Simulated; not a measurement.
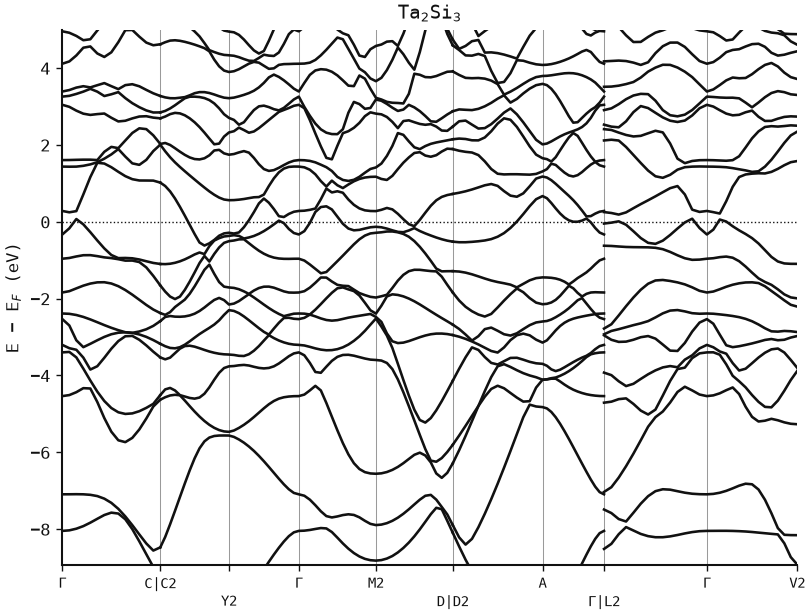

Band structure. Energies are counted from the Fermi level.

The material is Ta2Si3, space group C2/m, 5 atoms in the cell.

Level of theory: DFT PBE, scalar-relativistic, plane waves, PAW, no spin polarisation, 12×12×8 k mesh, 420 eV cutoff, Gaussian smearing of 0.1 eV.

Q: Metal, semiconductor or insulator?

A: A metal: 2 bands cross the Fermi level along this path.

Q: Which levels at M2 lie nearest to the Fermi level?

A: At M2 the nearest levels lie 0.13 eV below and 0.28 eV above the Fermi level.

The structure is an invented one, so it need not be a known or stable phase. Spin-orbit coupling is left out, which matters for Ta.

Timing: the PBE single point behind this (5 atoms in its input) took 2.5 min on one thread of Arm Neoverse V2, with a peak memory of 1.1 GiB. The host was shared with other jobs. The program was a development build.
